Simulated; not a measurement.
SiH3: geometry relaxation

The run: geometry relaxation of SiH3, multiplicity 2. Method and program: B3LYP/def2-SVP, UKS.

Figures and captions count atoms from 1; the log counts them from 0 in places.

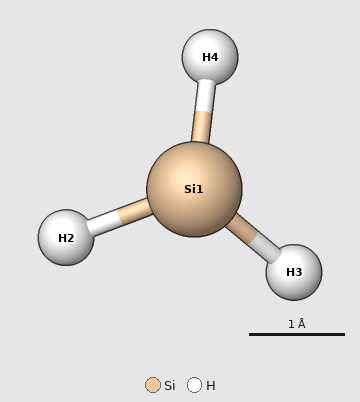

*The input geometry (ball-and-stick view, seen on its broad side; atoms are numbered from 1 in the order of the input).*

Bond lengths as drawn: H–Si 1.48 Å.

Input:
```yaml
basis:
  gaussian: {orbitals: def2-SVP}
crystal:
  periodic: [false, false, false]
  atoms:
    - {symbol: Si, position_ang: [-0.636100, 0.761900, -0.486900]}
    - {symbol: H, position_ang: [0.191200, 1.594100, -1.392900]}
    - {symbol: H, position_ang: [-1.267600, 1.599600, 0.561500]}
    - {symbol: H, position_ang: [-1.679500, 0.043100, -1.260400]}
magnetization: {spin_polarized: true, initial_magnetization: 1}
hamiltonian: {xc: {name: B3LYP}}
relax: {}
```

Run as:
```bash
dft run molecule.yaml --threads 1 --pin off --max-ram 3480MiB --events-out events.jsonl --progress --plain --runs-dir runs
```

What the program printed:
```
The last accepted step is kept in runs//last_step.txt (removed where the run ends without a failure and the disk answers)
Functional definition: B3LYP
  name "B3LYP"
  parameter a0 = 0.2
  parameter ax = 0.72
  parameter ac = 0.81
  exchange = (1 - a0 - ax)*slater_x + ax*b88_x + a0*exact_x
  correlation = (1 - ac)*vwn_rpa_c + ac*lyp_c
338 factors; integrals over basis functions are off by at most 1.1e-4 eV
mean field evaluation 1: about -7922.4961 eV, gradient 6.0e0 eV
mean field evaluation 2: about -7922.7830 eV, gradient 2.1e0 eV
mean field evaluation 4: about -7922.8235 eV, gradient 5.7e-2 eV
mean field evaluation 8: about -7922.8233 eV, gradient 8.4e-4 eV
mean field -7922.82326633 eV, -291.1583847551 hartree, gradient 2.6e-5 eV, S^2 0.751443; 0 other end points of the search recorded, 0 dependent functions left out
the calculation of the forces begins
reference -7922.82344806 eV, -291.1583914334 hartree; 9, 8 occupied and 24, 25 virtual orbitals, 338 factors
relax step   1: F+E_penalty+E_count = -7922.82326633 eV  Δ(F+E_penalty+E_count) = +0.000e0 eV  max|allowed force component| = 1.699e-1 eV/Å  Δτ_max = 0.0000 Å  (20 SCF iters, accepted)
these checks for a lower state are left out or cut short: starts, cluster_reference, orbital_swaps, neighbouring_geometries, increment
338 factors; integrals over basis functions are off by at most 1.1e-4 eV
mean field evaluation 16: about -7922.8273 eV, gradient 1.6e-5 eV
mean field -7922.82733352 eV, -291.1585342216 hartree, gradient 1.5e-5 eV, S^2 0.751528; 0 other end points of the search recorded, 0 dependent functions left out
the calculation of the forces begins
reference -7922.82751501 eV, -291.1585408914 hartree; 9, 8 occupied and 24, 25 virtual orbitals, 338 factors
relax step   2: F+E_penalty+E_count = -7922.82733352 eV  Δ(F+E_penalty+E_count) = -4.067e-3 eV  max|allowed force component| = 5.230e-2 eV/Å  Δτ_max = 0.0207 Å  (20 SCF iters, accepted)
these checks for a lower state are left out or cut short: starts, cluster_reference, orbital_swaps, neighbouring_geometries, increment
338 factors; integrals over basis functions are off by at most 1.2e-4 eV
mean field -7922.82730048 eV, -291.1585330073 hartree, gradient 1.4e-5 eV, S^2 0.751470; 0 other end points of the search recorded, 0 dependent functions left out
the calculation of the forces begins
reference -7922.82748244 eV, -291.1585396942 hartree; 9, 8 occupied and 24, 25 virtual orbitals, 338 factors
relax step   3: F+E_penalty+E_count = -7922.82730048 eV  Δ(F+E_penalty+E_count) = +3.304e-5 eV  max|allowed force component| = 5.389e-2 eV/Å  Δτ_max = 0.0132 Å  (21 SCF iters, rejected (line search))
these checks for a lower state are left out or cut short: starts, cluster_reference, orbital_swaps, neighbouring_geometries, increment
338 factors; integrals over basis functions are off by at most 1.1e-4 eV
mean field -7922.82764778 eV, -291.1585457704 hartree, gradient 2.2e-5 eV, S^2 0.751499; 0 other end points of the search recorded, 0 dependent functions left out
the calculation of the forces begins
reference -7922.82782948 eV, -291.1585524478 hartree; 9, 8 occupied and 24, 25 virtual orbitals, 338 factors
relax step   4: F+E_penalty+E_count = -7922.82764778 eV  Δ(F+E_penalty+E_count) = -3.143e-4 eV  max|allowed force component| = 4.177e-3 eV/Å  Δτ_max = 0.0065 Å  (20 SCF iters, accepted)
338 factors; integrals over basis functions are off by at most 1.1e-4 eV
mean field evaluation 32: about -7922.7935 eV, gradient 1.9e0 eV
```

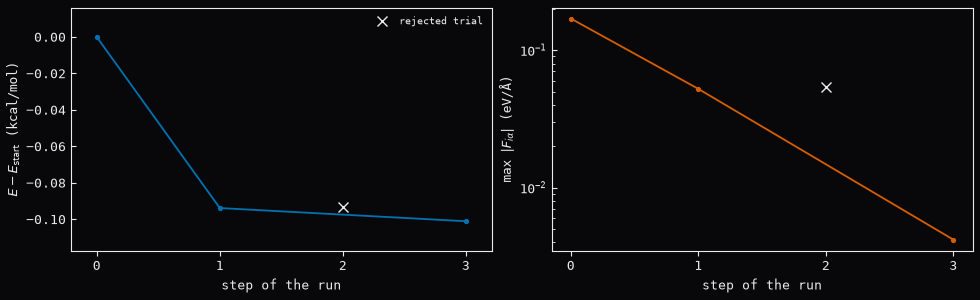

*Progress of the relaxation, step by step (the first geometry is step 0 here and step 1 in the log).*

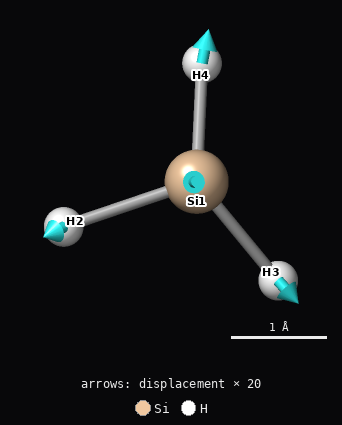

*The starting structure with the displacements as teal arrows, magnified 20 times (ball-and-stick view, seen at a tilt). The two geometries are laid on each other by the best rigid fit.*

After 3 geometry steps the energy has fallen by 0.10 kcal/mol. Largest force component: 0.17 eV/Å at the start, 0.0042 eV/Å at the end. The line search rejected the trial step at point 2 (counted from 0) and went back. The largest move after the best rigid fit is that of H4, 0.018 Å. By element the largest moves are H 0.018 Å, Si 0.014 Å. Among the contacts that change: Si1–H2 1.483 → 1.493 Å. (Atoms are counted from 1 in the order of the input.)

```
mean field -7922.82764778 eV, -291.1585457704 hartree, gradient 2.2e-5 eV, S^2 0.751499; 1 other end points of the search recorded, 0 dependent functions left out
the calculation of the forces begins
reference -7922.82782948 eV, -291.1585524478 hartree; 9, 8 occupied and 24, 25 virtual orbitals, 338 factors
Total energy: -7922.82782948 eV, -291.1585524478 hartree
Atom 0 at    -0.646150     0.769281    -0.493396 Å, force     0.003455    -0.004177     0.002664 eV/Å
Atom 1 at     0.205723     1.598266    -1.396552 Å, force    -0.001949     0.000825    -0.000747 eV/Å
Atom 2 at    -1.266166     1.604621     0.577321 Å, force    -0.001298     0.000564    -0.001963 eV/Å
Atom 3 at    -1.685407     0.026532    -1.266072 Å, force    -0.000209     0.002787     0.000047 eV/Å
Dipole moment:     0.008172    -0.009386     0.006140 e Å
```

Trajectory as extended XYZ (Å, eV, eV/Å), 4 frames, from step=1 to step=4:
```
4
Properties=species:S:1:pos:R:3:forces:R:3 step=1 energy=-7922.82327
Si   -0.6361    0.7619   -0.4869   -0.0156  -0.0573   0.0078
H     0.1912    1.5941   -1.3929    0.1533   0.0960  -0.1020
H    -1.2676    1.5996    0.5615   -0.0441   0.0927   0.1699
H    -1.6795    0.0431   -1.2604   -0.0937  -0.1315  -0.0757
4
Properties=species:S:1:pos:R:3:forces:R:3 step=2 energy=-7922.82733
Si   -0.6501    0.7735   -0.4963    0.0367  -0.0523   0.0304
H     0.2075    1.5973   -1.3956    0.0015   0.0229  -0.0227
H    -1.2646    1.6039    0.5791   -0.0204   0.0202   0.0044
H    -1.6848    0.0239   -1.2659   -0.0178   0.0093  -0.0121
4
Properties=species:S:1:pos:R:3:forces:R:3 step=3 energy=-7922.82730 accepted=F
Si   -0.6421    0.7647   -0.4904   -0.0469   0.0539  -0.0353
H     0.2046    1.5999   -1.3978   -0.0166  -0.0330   0.0319
H    -1.2676    1.6062    0.5766    0.0257  -0.0332  -0.0248
H    -1.6869    0.0279   -1.2671    0.0378   0.0123   0.0282
4
Properties=species:S:1:pos:R:3:forces:R:3 step=4 energy=-7922.82765
Si   -0.6462    0.7693   -0.4934    0.0035  -0.0042   0.0027
H     0.2057    1.5983   -1.3966   -0.0019   0.0008  -0.0007
H    -1.2662    1.6046    0.5773   -0.0013   0.0006  -0.0020
H    -1.6854    0.0265   -1.2661   -0.0002   0.0028   0.0000
```

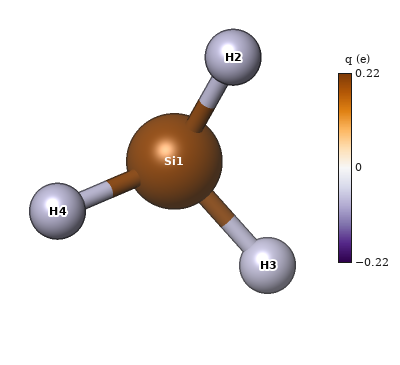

*Mulliken charges, as the colour of each atom (ball-and-stick view, seen at an oblique angle; atoms are numbered from 1 in the order of the input).*

By element: Si +0.21 and H −0.07 e.

Key numbers:

```tsv
quantity	value
outcome	converged
total energy	−291.158552 hartree
basis functions	33
largest force	0.006 eV/Å
⟨S²⟩	0.751
SCF solution under orbital rotations	stable
dipole moment	0.07 D
hardware	1 thread of Arm Neoverse V1, 24 GiB of memory available, shared host
wall time	3.3 s
peak memory	0.09 GiB
```
